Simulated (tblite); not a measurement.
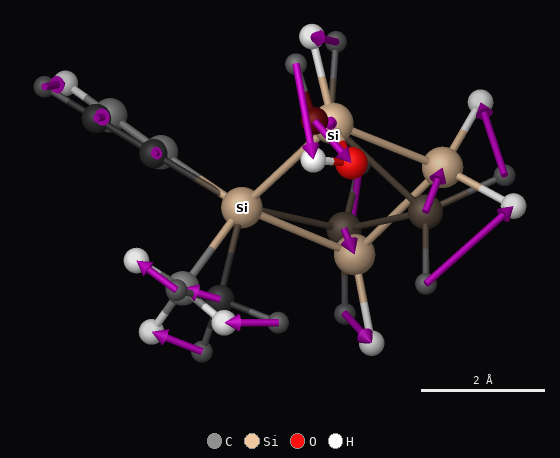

This is a relaxation of C3H10OSi4. The starting structure is drawn faded, the final one solid; purple arrows show the displacements, at their true length. The two geometries are superimposed by the best rigid fit.

A ball-and-stick model, seen at a tilt.

These are results of GFN2-xTB geometry optimisation, gas phase (tblite), not measurements. 

Question: Which element moves most?

Answer: Hydrogen: up to 2.02 Å, against 0.92 Å for oxygen.

Question: What did the optimiser do to the structure, and how much energy did it gain?

Answer: The atom that moves furthest after the best rigid fit is an H atom (2.02 Å). Largest moves by element: H 2.02 Å, O 0.92 Å, Si 0.87 Å, C 0.64 Å. Some distances before and after: Si–Si 3.011 → 3.342 Å, Si–Si 2.230 → 2.381 Å, Si–Si 2.247 → 2.377 Å, Si–Si 2.249 → 2.358 Å. Bond angles that change, for instance: Si–O–H 105.5° → 122.4°, H–Si–H 116.4° → 102.5°, H–Si–H 116.3° → 102.8°. Among other motions, torsion angles change about Si–Si by about 45°, Si–Si by about 40°, Si–Si by about 35°. The energy falls by 128.6 kJ/mol in 135 geometry steps.

Time and hardware: the GFN2-xTB geometry optimisation behind this (18 atoms in its input) took 1.9 s on one thread of Intel Xeon Platinum 8488C, with a peak memory of 0.18 GiB. The host was shared, so the time is rough.
